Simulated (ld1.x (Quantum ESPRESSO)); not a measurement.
# A PAW potential for lutetium, from input to tests

Task: generate the file, and judge it by its errors in other configurations, its logarithmic derivatives, its ghosts and its cutoff.

Method: ld1.x (Quantum ESPRESSO) 7.5, PBE, scalar-relativistic.

## (1) The design

Typed settings, in words:

```json
{"element": "lutetium (Lu, Z = 71)", "type": "PAW", "frozen core": "[Kr] 4d10", "valence charge": "25", "reference configuration": "4f14 5s2 5p6 5d1 6s1.5 6p0.5", "partial waves": "5s (bound): rcut 1.50, rcutus 1.80 bohr; 6s (bound): rcut 1.50, rcutus 1.80 bohr; 5p (bound): rcut 2.10, rcutus 2.20 bohr; 6p (bound): rcut 2.10, rcutus 2.20 bohr; 5d (bound): rcut 3.15, rcutus 3.35 bohr; 5d channel at 1.85 Ry: rcut 3.15, rcutus 3.35 bohr; 4f (bound): rcut 1.05, rcutus 1.20 bohr; 4f channel at 1.7 Ry: rcut 1.05, rcutus 1.20 bohr", "local potential": "all-electron potential smoothed inside 2.50 bohr (lloc = -1)", "core correction": "Bessel-smoothed model core, default radius (core density twice the valence density)", "augmentation charge": "PSQ, inside the norm-conserving radii"}
```

## (2) Generating the potential

Lu.in

```
 &input
   title='Lu', zed=71., rel=1, dft='PBE', iswitch=3,
   config='[Xe] 4f14 5d1 6s1.5 6p0.5',
   nld=4, rlderiv=3.65, eminld=-7.0, emaxld=5.0, deld=0.02
 /
 &inputp
   pseudotype=3, lpaw=.true., tm=.true., lloc=-1, rcloc=2.50,
   nlcc=.true., new_core_ps=.true.,
   which_augfun='PSQ', rmatch_augfun_nc=.true.,
   file_pseudopw='Lu.UPF', file_wfcaegen='ae.wfc', file_wfcncgen='nc.wfc', file_beta='beta', file_chi='chi', file_wfcusgen='us.wfc'
 /
8
5S  1  0   2.00   0.00  1.50  1.80  0.0
6S  2  0   1.50   0.00  1.50  1.80  0.0
5P  2  1   6.00   0.00  2.10  2.20  0.0
6P  3  1   0.50   0.00  2.10  2.20  0.0
5D  3  2   1.00   0.00  3.15  3.35  0.0
5D  3  2   0.00   1.85  3.15  3.35  0.0
4F  4  3  14.00   0.00  1.05  1.20  0.0
4F  4  3   0.00   1.70  1.05  1.20  0.0
 &test
   configts(1)='4f14 5s2 5p6 5d1 6s1.5 6p0.5'
 /
```

Command:

```
ld1.x < Lu.in > Lu.out
```

The output, Lu.out (without the banner and most projector matrices):

```text
     Program LD1 v.7.5
     --------------------------- All-electron run ----------------------------

     Lu
     scalar relativistic calculation

     atomic number is 71.00
     dft =PBE   lsd =0 sic =0 latt =0  beta=0.20 tr2=1.0E-14
     Exchange-correlation= PBE
                           (   1   4   3   4   0   0   0)
     mesh =1271 r(mesh) = 100.71756 a.u. xmin = -7.00 dx = 0.01250
     1 Ry =  13.60569312 eV, c = 137.03599908

     n l     nl                  e(Ry)          e(Ha)          e(eV)
     1 0     1S 1( 2.00)     -4648.5910     -2324.2955    -63247.3023
     2 0     2S 1( 2.00)      -791.3388      -395.6694    -10766.7123
     2 1     2P 1( 6.00)      -696.1091      -348.0545     -9471.0466
     3 0     3S 1( 2.00)      -179.3777       -89.6888     -2440.5577
     3 1     3P 1( 6.00)      -150.8057       -75.4028     -2051.8156
     4 0     4S 1( 2.00)       -35.7530       -17.8765      -486.4449
     4 1     4P 1( 6.00)       -26.3799       -13.1899      -358.9166
     3 2     3D 1(10.00)      -116.5297       -58.2649     -1585.4677
     5 0     5S 1( 2.00)        -4.5426        -2.2713       -61.8051
     5 1     5P 1( 6.00)        -2.3816        -1.1908       -32.4035
     4 2     4D 1(10.00)       -14.1598        -7.0799      -192.6535
     4 3     4F 1(14.00)        -0.7616        -0.3808       -10.3626
     5 2     5D 1( 1.00)        -0.1698        -0.0849        -2.3104
     6 0     6S 1( 1.50)        -0.3748        -0.1874        -5.0998
     6 1     6P 1( 0.50)        -0.1233        -0.0617        -1.6779

     final scf error:  5.9E-15 reached in  33 iterations

     Etot =  -29126.573943 Ry,  -14563.286971 Ha, -396287.226790 eV

     Ekin =   31830.832549 Ry,   15915.416274 Ha,  433080.539505 eV
     Encl =  -71777.033466 Ry,  -35888.516733 Ha, -976576.290612 eV
     Eh   =   11419.869363 Ry,    5709.934682 Ha,  155375.238062 eV
     Exc  =    -600.242389 Ry,    -300.121195 Ha,   -8166.713745 eV

     normalization and overlap integrals

     s(1S/1S) =  1.000000  <r> =   0.0193  <r2> =    0.0005  r(max) =   0.0121
     s(2S/2S) =  1.000000  <r> =   0.0818  <r2> =    0.0079  r(max) =   0.0689
     s(2P/2P) =  1.000000  <r> =   0.0729  <r2> =    0.0065  r(max) =   0.0564
     s(3S/3S) =  1.000000  <r> =   0.2126  <r2> =    0.0517  r(max) =   0.1969
     s(3P/3P) =  1.000000  <r> =   0.2123  <r2> =    0.0523  r(max) =   0.1920
     s(4S/4S) =  1.000000  <r> =   0.4779  <r2> =    0.2579  r(max) =   0.4437
     s(4P/4P) =  1.000000  <r> =   0.5078  <r2> =    0.2935  r(max) =   0.4664
     s(3D/3D) =  1.000000  <r> =   0.1925  <r2> =    0.0434  r(max) =   0.1572
     s(5S/5S) =  1.000000  <r> =   1.1711  <r2> =    1.5451  r(max) =   1.0380
     s(5P/5P) =  1.000000  <r> =   1.3936  <r2> =    2.2142  r(max) =   1.1910
     s(4D/4D) =  1.000000  <r> =   0.5475  <r2> =    0.3481  r(max) =   0.4782
     s(4F/4F) =  1.000000  <r> =   0.7243  <r2> =    0.6998  r(max) =   0.4664
     s(5D/5D) =  1.000000  <r> =   2.8201  <r2> =   10.1257  r(max) =   1.8218
     s(6S/6S) =  1.000000  <r> =   3.6030  <r2> =   14.8028  r(max) =   3.0414
     s(6P/6P) =  1.000000  <r> =   5.2542  <r2> =   32.0538  r(max) =   4.2094

     ------------------------ End of All-electron run ------------------------

     --------------------- Generating PAW atomic setup --------------------

      Generating local potential from pseudized AE potential:
      Matching radius rcloc =   2.5000

      Local pseudo, rcloc= 2.490 Estimated cut-off energy=     3.99 Ry

      Computing core charge for nlcc:

       r > 0.56 : true rho core
      Core charge pseudized with two Bessel functions
      Integrated core pseudo-charge :  25.52
      Wfc-us  5S rcutus= 1.799  Estimated cut-off energy=    16.81 Ry
      Wfc-us  6S rcutus= 1.799  Estimated cut-off energy=    33.43 Ry
      Wfc-us  5P rcutus= 2.197  Estimated cut-off energy=    17.63 Ry
      Wfc-us  6P rcutus= 2.197  Estimated cut-off energy=    32.54 Ry
      Wfc-us  5D rcutus= 3.361  Estimated cut-off energy=    10.19 Ry
      Wfc-us  5D rcutus= 3.361  Estimated cut-off energy=    10.08 Ry
      Wfc-us  4F rcutus= 1.206  Estimated cut-off energy=   109.72 Ry
      Wfc-us  4F rcutus= 1.206  Estimated cut-off energy=   181.42 Ry

     Required augmentation: PSQ   radius:    3.350000

     Q pseudized with Bessel functions
     Expected ecutrho=     594.0850 due to l1=  3   l2=  3

     Estimated PAW energy =-1079.714038 Ryd

     The PAW screened D coefficients
     0.90792     0.66062     0.00000     0.00000     0.00000     0.00000
     0.00000     0.00000
     0.66062     0.17567     0.00000     0.00000     0.00000     0.00000
     0.00000     0.00000
     0.00000     0.00000    -1.38794    -0.11808     0.00000     0.00000
     0.00000     0.00000
     0.00000     0.00000    -0.11808    -0.17231     0.00000     0.00000
     0.00000     0.00000
     0.00000     0.00000     0.00000     0.00000    -0.19243     0.03367
     0.00000     0.00000
     0.00000     0.00000     0.00000     0.00000     0.03367     0.28415
     0.00000     0.00000
     0.00000     0.00000     0.00000     0.00000     0.00000     0.00000
    -5.92178    -4.91738
     0.00000     0.00000     0.00000     0.00000     0.00000     0.00000
    -4.91738    -9.17874

     The PAW descreened D coefficients (US)
    -3.32505  -176.78294     0.00000     0.00000     0.00000     0.00000
     0.00000     0.00000
  -176.78294    -0.86097     0.00000     0.00000     0.00000     0.00000
     0.00000     0.00000
     0.00000     0.00000     0.35525    -1.12169     0.00000     0.00000
     0.00000     0.00000
     0.00000     0.00000    -1.12169    -1.47256     0.00000     0.00000
     0.00000     0.00000
     0.00000     0.00000     0.00000     0.00000     2.13285     1.33834
     0.00000     0.00000
     0.00000     0.00000     0.00000     0.00000     1.33834     1.83265
     0.00000     0.00000
     0.00000     0.00000     0.00000     0.00000     0.00000     0.00000
    -1.44387    -2.27383
     0.00000     0.00000     0.00000     0.00000     0.00000     0.00000
    -2.27383   -10.05779

     ------------------- End of pseudopotential generation -------------------

     [... the all-electron block is printed once more ...]


     Computing logarithmic derivative in   3.64585
     Computing logarithmic derivative in   3.64585
     Computing the partial wave expansion
     R is outside the sphere for l=    0 j= 0.00
     R is outside the sphere for l=    0 j= 0.00
     R is outside the sphere for l=    1 j= 0.00
     R is outside the sphere for l=    1 j= 0.00
     R is outside the sphere for l=    2 j= 0.00
     R is outside the sphere for l=    2 j= 0.00
     R is outside the sphere for l=    3 j= 0.00
     R is outside the sphere for l=    3 j= 0.00

     ---------------------- Testing the pseudopotential ----------------------

     Lu
     scalar relativistic calculation

     atomic number is 71.00   valence charge is 25.00
     dft = SLA  PW   PBX  PBC   lsd =0 sic =0 latt =0  beta=0.20 tr2=1.0E-14
     mesh =1271 r(mesh) = 100.71756 xmin = -7.00 dx = 0.01250

     n l     nl             e AE (Ry)        e PS (Ry)    De AE-PS (Ry)
     4 3     4F   1(14.00)       -0.76163       -0.76159       -0.00004
     1 0     5S   1( 2.00)       -4.54259       -4.54255       -0.00003
     2 1     5P   1( 6.00)       -2.38161       -2.38159       -0.00003
     3 2     5D   1( 1.00)       -0.16981       -0.16980       -0.00001
     2 0     6S   1( 1.50)       -0.37483       -0.37482       -0.00000
     3 1     6P   1( 0.50)       -0.12333       -0.12332       -0.00000

     eps = 3.1E-16  iter = 17

     Etot =  -29126.573943 Ry,  -14563.286971 Ha, -396287.226790 eV
     Etotps = -1079.714037 Ry,    -539.857019 Ha,  -14690.257853 eV

     Ekin =     983.969941 Ry,     491.984970 Ha,   13387.593059 eV
     Encl =   -1991.192347 Ry,    -995.596174 Ha,  -27091.552026 eV
     Ehrt =     527.750829 Ry,     263.875415 Ha,    7180.415826 eV
     Ecxc =    -600.242460 Ry,    -300.121230 Ha,   -8166.714712 eV
     (Ecc =    -107.608483 Ry,     -53.804241 Ha,   -1464.087996 eV)

     ---------------------- End of pseudopotential test ----------------------
```

Run time: 1.8 s. Hardware: 1 thread of Neoverse-V1, shared host. This counts the later configuration tests of the new file too.

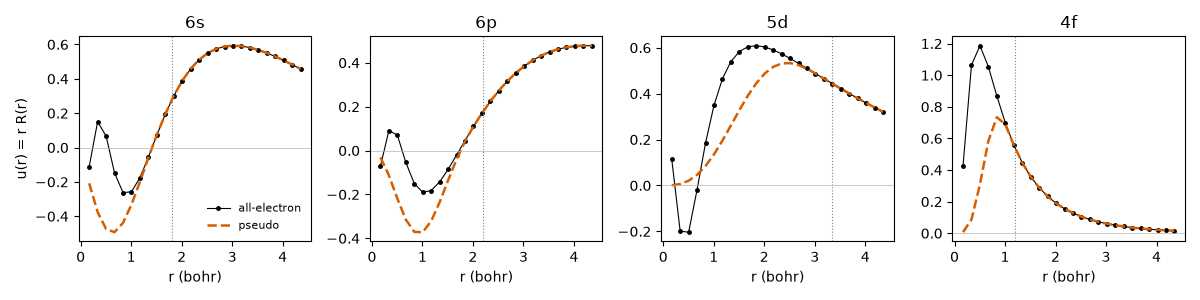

All-electron and pseudo partial waves (6s, 6p, 5d, 4f), with the matching radii dotted. The curves join 26 sampled radii, too few to resolve the innermost nodes.

## (3) Configuration tests

Lu.test.in

```
 &input
   title='Lu', zed=71., rel=1, dft='PBE', iswitch=2,
   config='[Xe] 4f14 5d1 6s1.5 6p0.5'
 /
 &test
   file_pseudo='Lu.UPF', nconf=8,
   configts(1)='4f14 5s2 5p6 5d1 6s1.5 6p0.5',
   configts(2)='4f14 5s2 5p6 5d1 6s2 6p0',
   configts(3)='4f14 5s2 5p6 5d1 6s1 6p0',
   configts(4)='4f14 5s2 5p6 5d1 6s0 6p0',
   configts(5)='4f14 5s2 5p6 5d0 6s2 6p0',
   configts(6)='4f13 5s2 5p6 5d0 6s0 6p0',
   configts(7)='4f14 5s2 5p6 5d1 6s0 6p2',
   configts(8)='4f14 5s2 5p6 5d1 6s1.5 6p0'
 /
```

Command:

```
ld1.x < Lu.test.in > Lu.test.out
```

Lu.test.out, the pseudopotential blocks:

```text
     ---------------------- Testing the pseudopotential ----------------------

     Lu
     scalar relativistic calculation

     atomic number is 71.00   valence charge is 25.00
     dft =SLA  PW   PBX  PBC   lsd =0 sic =0 latt =0  beta=0.20 tr2=1.0E-14
     mesh =1271 r(mesh) = 100.71756 xmin = -7.00 dx = 0.01250

     n l     nl             e AE (Ry)        e PS (Ry)    De AE-PS (Ry)
     4 3     4F   1(14.00)       -0.76163       -0.76159       -0.00004
     1 0     5S   1( 2.00)       -4.54259       -4.54255       -0.00003
     2 1     5P   1( 6.00)       -2.38161       -2.38159       -0.00003
     3 2     5D   1( 1.00)       -0.16981       -0.16980       -0.00001
     2 0     6S   1( 1.50)       -0.37483       -0.37482       -0.00000
     3 1     6P   1( 0.50)       -0.12333       -0.12332       -0.00000

     eps = 9.5E-15  iter = 16

     Etot =  -29126.573943 Ry,  -14563.286972 Ha, -396287.226797 eV
     Etotps = -1079.714037 Ry,    -539.857019 Ha,  -14690.257854 eV

     Ekin =     983.969941 Ry,     491.984970 Ha,   13387.593058 eV
     Encl =   -1991.192347 Ry,    -995.596174 Ha,  -27091.552026 eV
     Ehrt =     527.750829 Ry,     263.875415 Ha,    7180.415826 eV
     Ecxc =    -600.242460 Ry,    -300.121230 Ha,   -8166.714712 eV
     (Ecc =    -107.608483 Ry,     -53.804241 Ha,   -1464.087996 eV)

     ---------------------- End of pseudopotential test ----------------------
```

7 tests gave no usable energy difference (4f14 5s2 5p6 5d1 6s2 6p0; 4f14 5s2 5p6 5d1 6s1 6p0; 4f14 5s2 5p6 5d1 6s0 6p0; 4f14 5s2 5p6 5d0 6s2 6p0; others); the test run stopped with "negative rho".

## (4) Does it scatter like the atom?

Taken from the files of the generation run. The phase is arctan(r·u′/u) with u = r·R, unwrapped, with energies in Ry. A pole is an energy at which the radial function vanishes at the test radius. The pseudo phase is shifted by a multiple of π to meet the all-electron one at the reference energy. Levels narrower than the energy grid can be missing from the poles. The last column is the largest difference on the grid between −1 and +1 Ry.

```tsv
channel	radius (bohr)	reference (Ry)	poles AE	poles PS	window around the reference with phases within 0.05 rad (Ry)	largest difference near zero (rad)
s	3.65	-0.37	-4.55, 0.47, 4.91	-4.55, 0.47, 4.82	the whole range	0.000
p	3.65	-0.12	-2.37, 1.38	-2.37, 1.37	below 2.7	0.001
d	3.65	-0.17	0.10, 3.10	0.10, 3.06	below 4.3	0.006
f	3.65	-0.76	-0.76, 2.19	-0.76, 2.19	below 3.6	0.003
```

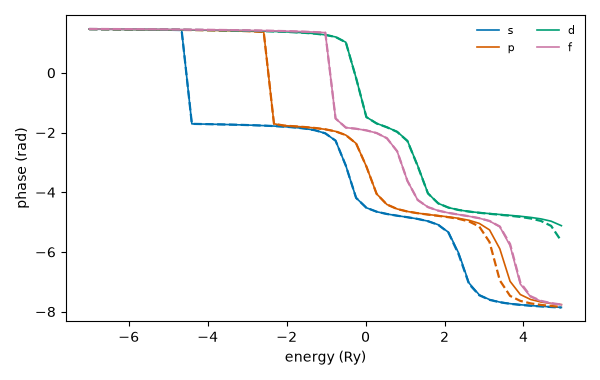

Phases by channel: all-electron solid, pseudo dashed.

## (5) Cutoff and ghost test in a Bessel basis

This step uses the generator's waves and projectors in a separate script. Basis: spherical Bessel functions vanishing at 20 bohr, q² up to the cutoff; potential fixed at the reference.

All-electron valence levels (Ry): 5s -4.5426, 6s -0.3748, 5p -2.3816, 6p -0.1233, 5d -0.1698, 4f -0.7616. The lowest levels of each channel (Ry) by cutoff; the last column sums, over occupied levels, occupation times the distance from the level at 400 Ry. A positive value at high cutoff is not a bound level.

| cutoff (Ry) | s #1 | s #2 | p #1 | p #2 | d #1 | f #1 | Σ f·Δε (mRy) |
| --- | --- | --- | --- | --- | --- | --- | --- |
| 8 | -4.4395 | -0.3420 | -2.2980 | -0.0993 | -0.1692 | 0.0841 | 12610.0 |
| 21 | -4.5422 | -0.3729 | -2.3812 | -0.1197 | -0.1698 | 0.0841 | 11848.5 |
| 45 | -4.5426 | -0.3748 | -2.3816 | -0.1233 | -0.1698 | -0.4269 | 4687.6 |
| 90 | -4.5426 | -0.3748 | -2.3816 | -0.1233 | -0.1698 | -0.7578 | 54.4 |
| 140 | -4.5426 | -0.3748 | -2.3816 | -0.1233 | -0.1698 | -0.7612 | 6.9 |
| 160 | -4.5426 | -0.3748 | -2.3816 | -0.1233 | -0.1698 | -0.7615 | 2.7 |
| 230 | -4.5426 | -0.3748 | -2.3816 | -0.1233 | -0.1698 | -0.7616 | 0.6 |
| 300 | -4.5426 | -0.3748 | -2.3816 | -0.1233 | -0.1698 | -0.7617 | 0.1 |
| 400 | -4.5426 | -0.3748 | -2.3816 | -0.1233 | -0.1698 | -0.7617 | 0.0 |

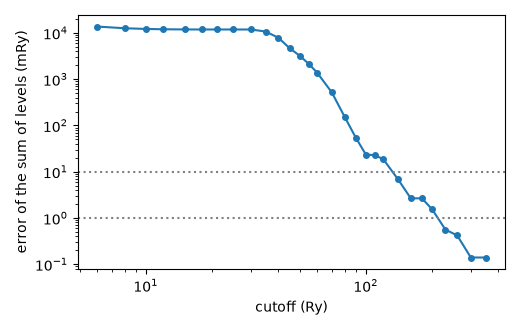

Occupation-weighted error of the valence levels against the cutoff; the dotted lines mark 10 and 1 mRy.

The sum stays within 10 mRy from 140 Ry and within 1 mRy from 230 Ry. The sum leaves out empty levels, which can need more. Ghost test: no level below the all-electron spectrum of its channel (s, p, d, f tested).

## (6) Outcome

| quantity | value |
| --- | --- |
| cutoffs for 10 and 1 mRy, occupied levels | 140 Ry and 230 Ry |
| bound ghosts | none found |
| configuration tests | no usable energy difference |
| largest phase difference near zero energy, channels read | 0.006 rad |
| lowest eigenvalue of the overlap (Bessel basis) | 0.122 (p) |
| density cutoff estimated by the generator | 594 Ry |

**Reading.** The test run broke off, so later configurations gave nothing; no test gave an energy difference. It counts as very hard, with 140 Ry needed at the looser tolerance. The slowest occupied level is 4f: taken alone it needs 140 Ry to come within 1 mRy, against 25 Ry for 6s. No bound ghost shows below the valence levels. Near zero energy the phases of the channels with partial waves agree within 0.006 rad. All of this concerns the isolated atom, not yet a solid.
